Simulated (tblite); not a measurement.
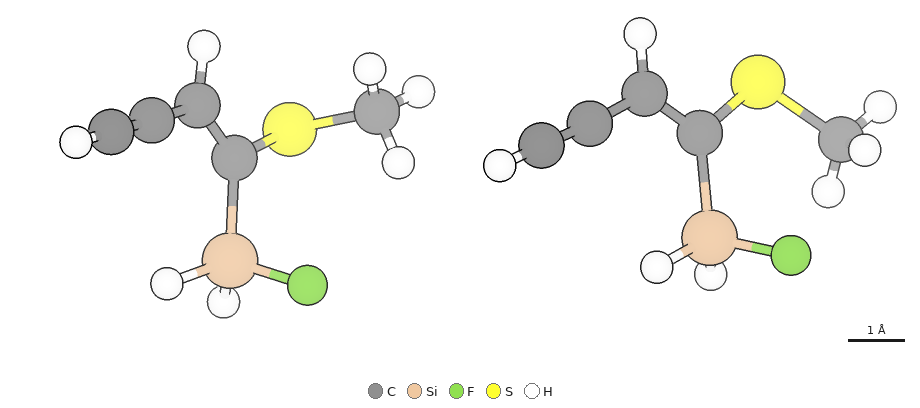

Two geometries of C₅H₇FSSi, drawn at one scale. One is the start of a relaxation, the other its converged end. Style: ball-and-stick. Shown at a tilt.

Theory: GFN2-xTB geometry optimisation, gas phase in tblite 0.8.0. 

### Which of the two is the end point?

The right one is the relaxed one. An H atom moves most after the best rigid fit: 1.59 Å. Largest moves by element: H 1.59 Å, S 1.07 Å, F 0.72 Å, C 0.64 Å, Si 0.62 Å. Near-neighbour distances that change, for instance: H–Si 1.485 → 1.448 Å, C–Si 1.856 → 1.888 Å, C–H 1.104 → 1.086 Å, C–H 1.062 → 1.049 Å. Bond angles that change, for instance: H–Si–H 108.1° → 115.9°, Si–C–S 114.8° → 121.3°, C–S–C 99.6° → 104.1°. Among other motions, groups turn about C–S by about 70°. After 170 geometry steps the energy has fallen by 5.46 kcal/mol.

The GFN2-xTB geometry optimisation behind this (15 atoms in its input) took 4.5 s of wall time on one thread of Intel Xeon at 2.5 GHz, with a peak memory of 0.18 GiB. The host was shared with other jobs.
